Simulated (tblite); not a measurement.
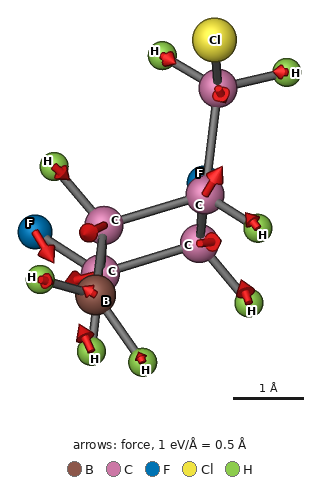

Starting geometry of C5H8BClF2 with the computed forces as red arrows. Style: ball-and-stick. Shown from a free direction.

All numbers below come from GFN2-xTB geometry optimisation, gas phase (tblite 0.8.0). 

> What follows when this structure is relaxed?

It isn't relaxed: the largest force vector, on a C atom, is 2.00 eV/Å. The final displacements follow the starting forces only in part (cosine between the two patterns 0.52). Over 49 geometry steps the energy falls by 5.53 kcal/mol. An H atom moves most after the best rigid fit: 0.11 Å. By element the largest moves are H 0.11 Å, Cl 0.09 Å, F 0.08 Å, C 0.06 Å, B 0.03 Å. Among the contacts that change: C–F 1.403 → 1.365 Å, C–C 1.514 → 1.550 Å, B–C 1.607 → 1.573 Å, C–C 1.541 → 1.515 Å. Bond angles that change, for instance: F–C–H 111.8° → 106.7°, C–C–H 113.3° → 108.9°, C–C–H 113.8° → 110.4°. The run took 0.55 s on 1 thread of Arm Neoverse N1, with other jobs on the host.
